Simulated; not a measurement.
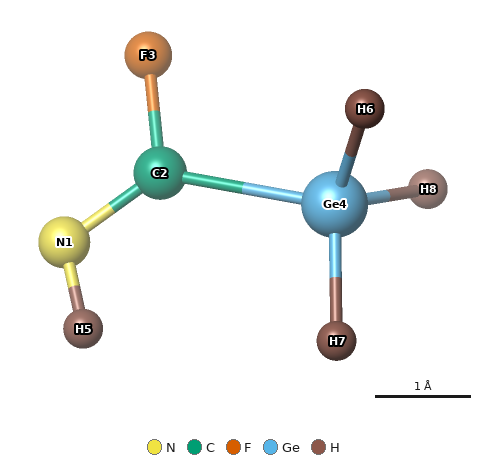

Figure 1. The structure (ball-and-stick view, seen at a tilt; atoms are numbered from 1 in the order of the input). Sticks mark near contacts. Bond lengths as drawn: C–F 1.35 Å, C–Ge 1.98 Å, C–N 1.25 Å, Ge–H 1.53 Å and H–N 1.02 Å.

# Single-point calculation, with input and output: CH$_{4}$FGeN (charge +1)

The run: single-point calculation of CH$_{4}$FGeN, charge +1, multiplicity 2. Method and program: r2SCAN/6-31G*, UKS.

The geometry is that of the parent species in another charge or spin state. The geometry comes from this level: PBE0-D4/def2-TZVP.

Output:
```
Functional definition: r2SCAN
  name "r2SCAN"
  parameter k0 = 0.174
  parameter k1 = 0.065
  parameter a1 = 4.9479
  exchange = r2scan_x(k0 = k0, k1 = k1, a1 = a1)
  correlation = r2scan_c
1829 factors; integrals over basis functions are off by at most 1.6e-8 eV
mean field evaluation 1: about -61789.9579 eV, gradient 5.4e1 eV
mean field evaluation 2: about -61605.9906 eV, gradient 1.7e2 eV
mean field evaluation 4: about -61799.0062 eV, gradient 3.8e1 eV
mean field evaluation 8: about -61805.1746 eV, gradient 7.6e-1 eV
mean field evaluation 16: about -61805.1721 eV, gradient 1.4e-3 eV
mean field evaluation 32: about -61805.1721 eV, gradient 4.5e-8 eV
mean field -61805.17214849 eV, -2271.2981834066 hartree, gradient 4.5e-8 eV, S^2 0.757725; 4 other end points of the search recorded, 0 dependent functions left out
reference -61805.17215052 eV, -2271.2981834812 hartree; 29, 28 occupied and 53, 54 virtual orbitals, 1829 factors
Total energy: -61805.17215052 eV, -2271.2981834812 hartree
```

This output came from the following input.

Input:
```yaml
crystal:
  periodic: [false, false, false]
  atoms:
    - {symbol: N, position_ang: [1.895900, 0.222300, -0.348500]}
    - {symbol: C, position_ang: [0.908100, 0.027300, 0.385600]}
    - {symbol: F, position_ang: [1.137400, -0.127100, 1.702400]}
    - {symbol: Ge, position_ang: [-1.019900, -0.103800, -0.035500]}
    - {symbol: H, position_ang: [1.617200, 0.325400, -1.319900]}
    - {symbol: H, position_ang: [-1.766200, 1.006900, 0.710300]}
    - {symbol: H, position_ang: [-1.149700, 0.071600, -1.553900]}
    - {symbol: H, position_ang: [-1.530700, -1.479600, 0.403700]}
basis:
  gaussian:
    orbitals: 6-31G_st_-spherical.json
total_charge: 1
magnetization:
  spin_polarized: true
  initial_magnetization: 1
hamiltonian:
  xc: {name: r2SCAN}
accuracy: high
output: {orbitals: {seedname: orbitals}}
```

Launch command:
```bash
dft run input.yaml --threads 1 --pin off --max-ram 3480MiB --events-out events.jsonl --progress --plain --runs-dir runs
```

Summary:

```tsv
quantity	value
outcome	converged
total energy	−2271.298183 hartree
basis functions	82
⟨S²⟩	0.758
SCF solution under orbital rotations	stable
HOMO (either spin)	−14.54 eV
LUMO (either spin)	−13.31 eV
hardware	1 thread of Arm Neoverse N1, 24 GiB of memory available, shared host
wall time	55 s
peak memory	0.41 GiB
```
